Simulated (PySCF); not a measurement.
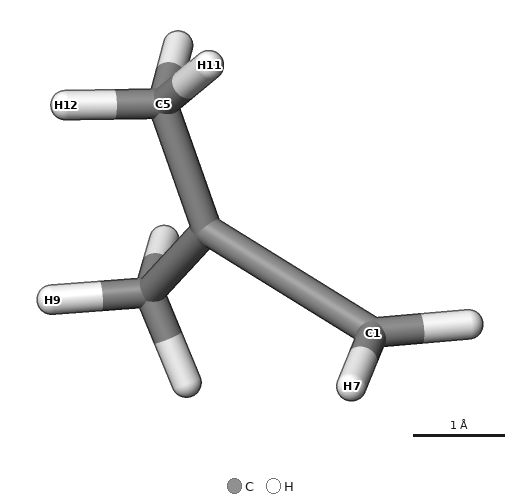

Fig. 1: The input geometry (stick view, seen at a tilt; atoms are numbered from 1 in the order of the input). Bond lengths as drawn: C–C 1.30 to 1.50 Å and C–H 1.08 to 1.09 Å.

# NMR shielding calculation, with input and output: C5H8

System: C5H8, SMILES C=C=C(C)C.
Method: GIAO KT2/pcSseg-1 NMR shielding, non-relativistic, gas phase (PySCF 2.14.0).

The geometry comes from this level: GFN2-xTB. Figures and captions count atoms from 1; the log counts them from 0 in places.

Input:
```
{"job": {"kind": "nmr", "xc": "KT2", "basis": "pcSseg-1", "pop": false}, "charge": 0, "multiplicity": 1}
C      2.375023    -0.309733    -0.011875
C      1.090764    -0.142023    -0.008174
C     -0.198029     0.025880    -0.004882
C     -1.153788    -1.126379     0.140977
C     -0.827389     1.384644    -0.146597
H      2.925269    -0.486206    -0.923833
H      2.956925    -0.281129     0.897013
H     -0.618093    -2.067135     0.237160
H     -1.777908    -0.984444     1.023229
H     -1.808350    -1.180973    -0.728875
H     -0.068906     2.156599    -0.246149
H     -1.441481     1.604771     0.726556
H     -1.471590     1.408074    -1.025461
```

The first line tells a small driver script what to run in PySCF; the rest is the geometry in Å.

Hardware: 1 CPU thread, shared host.

Command:
```bash
OMP_NUM_THREADS=1 python <driver script> task.json out
```

Log:
```
coarse grid: 10392 points
cycle   1  E = -198.6568125075  dE =  3.880e-01  |g| = 4.820e-01  |ddm| = 3.419e+00
cycle   2  E = -198.6115135704  dE =  4.530e-02  |g| = 6.263e-01  |ddm| = 1.152e+00
cycle   3  E = -198.7236337591  dE = -1.121e-01  |g| = 8.549e-02  |ddm| = 7.786e-01
cycle   4  E = -198.7253924401  dE = -1.759e-03  |g| = 3.787e-02  |ddm| = 1.254e-01
cycle   5  E = -198.7257922773  dE = -3.998e-04  |g| = 4.758e-03  |ddm| = 3.439e-02
cycle   6  E = -198.7257925577  dE = -2.805e-07  |g| = 4.635e-03  |ddm| = 7.724e-03
cycle   7  E = -198.7257981304  dE = -5.573e-06  |g| = 4.673e-04  |ddm| = 4.473e-03
final grid: 99016 points
cycle   8  E = -198.7270727878  dE = -1.414e-04  |g| = 1.158e-02  |ddm| = 7.973e-02
cycle   9  E = -198.7270337034  dE =  3.908e-05  |g| = 1.607e-02  |ddm| = 2.966e-02
cycle  10  E = -198.7271042218  dE = -7.052e-05  |g| = 4.226e-03  |ddm| = 2.229e-02
cycle  11  E = -198.7271093991  dE = -5.177e-06  |g| = 4.186e-04  |ddm| = 3.947e-03
cycle  12  E = -198.7271094350  dE = -3.586e-08  |g| = 2.191e-04  |ddm| = 8.194e-04
cycle  13  E = -198.7271094463  dE = -1.132e-08  |g| = 7.124e-05  |ddm| = 2.601e-04
cycle  14  E = -198.7271094477  dE = -1.388e-09  |g| = 8.185e-06  |ddm| = 7.680e-05
cycle  15  E = -198.7271094477  dE = -1.677e-11  |g| = 3.171e-06  |ddm| = 1.323e-05
```

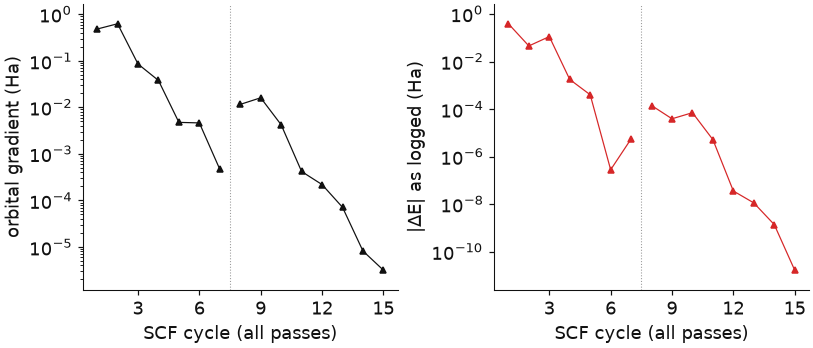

Fig. 2: Convergence of the self-consistent field: orbital gradient and size of the energy change against the SCF cycle. The dotted line marks the change from a coarse to the final integration grid. The first 7 cycles use a coarse grid, the final grid takes over at cycle 8, and the field converges after 15 cycles in all.

```
converged SCF energy = -198.7271094477

GIAO shielding tensors (ppm)
atom      isotropic    diamagn.    paramagn.     s11        s22        s33       span
  0 C      116.177     266.331    -150.154     45.591    135.259    167.682    122.092
  1 C      -18.382     256.657    -275.039    -61.357    -12.281     18.494     79.851
  2 C       91.434     264.191    -172.757     16.981     99.438    157.883    140.902
  3 C      161.930     247.748     -85.818    148.570    153.543    183.678     35.108
  4 C      161.945     247.744     -85.799    148.605    153.543    183.688     35.083
  5 H       26.953      30.846      -3.893     24.446     25.737     30.677      6.231
  6 H       26.955      30.873      -3.918     24.446     25.737     30.680      6.233
  7 H       29.709      30.653      -0.945     25.859     28.209     35.058      9.199
  8 H       29.865      29.631       0.234     26.350     27.978     35.266      8.916
  9 H       29.865      29.617       0.248     26.350     27.978     35.266      8.915
 10 H       29.710      30.652      -0.942     25.859     28.211     35.060      9.200
 11 H       29.867      29.630       0.237     26.352     27.979     35.268      8.916
 12 H       29.867      29.617       0.250     26.352     27.979     35.269      8.917
```

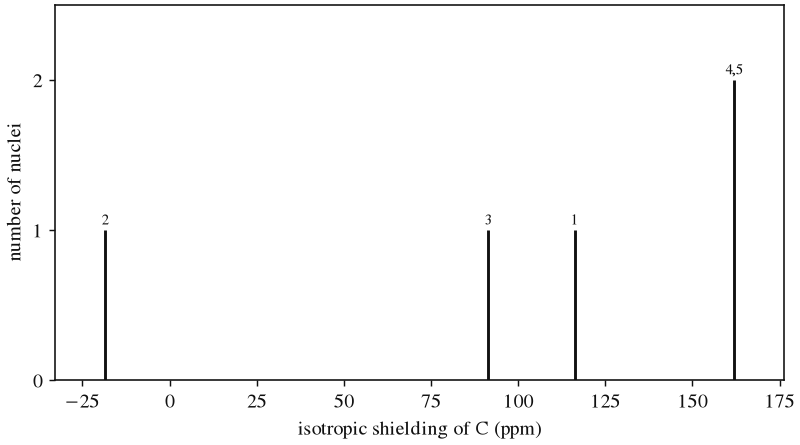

Fig. 3: Isotropic shieldings of the carbon nuclei in this fixed geometry, labelled by atom number; shielding grows to the right, so chemical shift grows to the left. The least shielded is C2 (−18.4 ppm), the most shielded C5 (161.9 ppm).

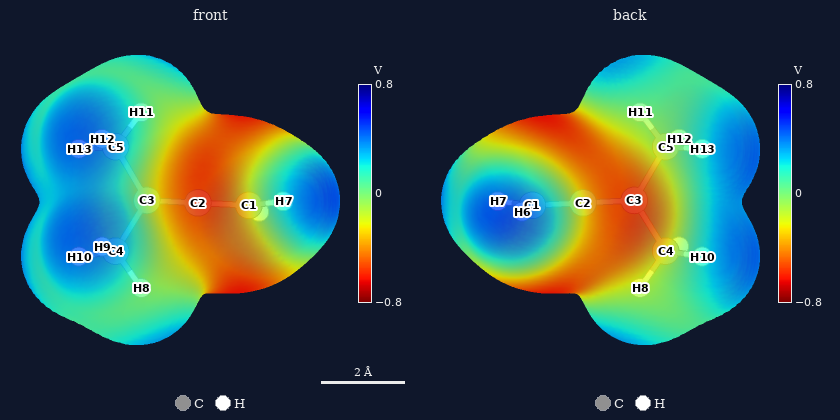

Fig. 4: The molecular electrostatic potential painted on the density surface at 0.001 e/bohr³, seen at a tilt and from behind; the colour scale runs from red (negative) to blue (positive). Its dipole moment is 0.62 D.

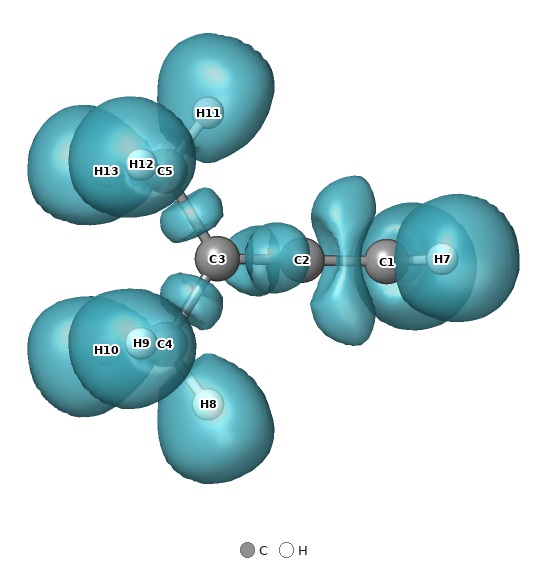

Fig. 5: Isosurface of the ELF at 0.75 (cyan), seen at a tilt. Only the valence region is drawn (cores and ρ < 0.01 e/Å³ removed). The ELF exceeds this value in four regions between bonded C–C atoms (shared pairs) and eight regions around hydrogen nuclei. Along the contacts the grid gives the following. C–C (1.30 Å): the ELF peaks at about 0.95 between the atoms (a double or triple bond).

Key numbers:

- outcome: converged
- total energy: −198.727109 hartree
- HOMO: −5.78 eV
- LUMO: −0.37 eV
- dipole moment: 0.62 D
- isotropic shielding, C: −18.4 to 161.9 ppm
- isotropic shielding, H: 27.0 to 29.9 ppm
- wall time: 18 s
- peak memory: 0.55 GiB

Hardware: one thread of AMD EPYC 7B13. The machine was shared with other jobs.
